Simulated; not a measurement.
```sh
dft run in.yaml --threads 2 --pin off --events-out ev --progress --plain --max-ram 4352MiB
```

```yaml
crystal:
  periodic: [false, false, false]
  atoms:
    - {symbol: C, position_ang: [-0.623743, -0.308667, -0.157194]}
    - {symbol: Al, position_ang: [0.716544, 1.032846, -0.705700]}
    - {symbol: Al, position_ang: [-0.166969, -2.215953, 0.067579]}
    - {symbol: H, position_ang: [-1.041306, 0.034179, 0.806212]}
    - {symbol: H, position_ang: [-1.441048, -0.262969, -0.898851]}
    - {symbol: H, position_ang: [2.323377, -1.626478, -0.624478]}
    - {symbol: H, position_ang: [2.518244, -0.910069, -0.794941]}
basis:
  gaussian: {orbitals: def2-TZVPP}
hamiltonian: {xc: {name: wB97M-V}}
```

What structure does this define?

Formula CH4Al2. Judged by distances it falls into 2 fragments: CH2Al2, H2. The point group is C2v. Coordination: 1 C tetrahedral.

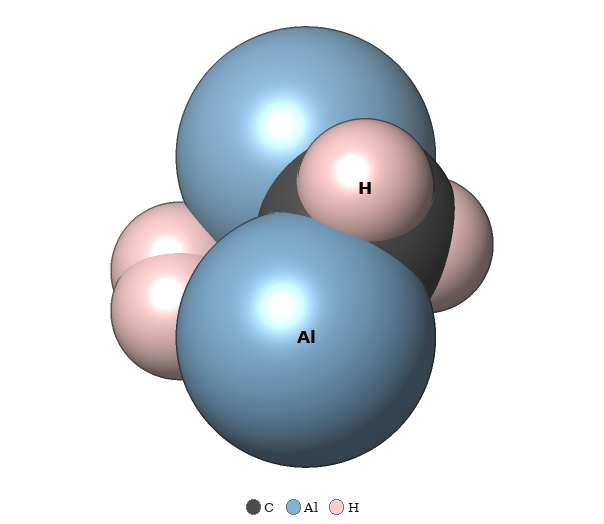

The wB97M-V/def2-TZVPP run behind this (7 atoms in its input) took 8 s (wall time) on 2 threads of Arm Neoverse V1. The host was shared, so the time is rough. The program was a development build.
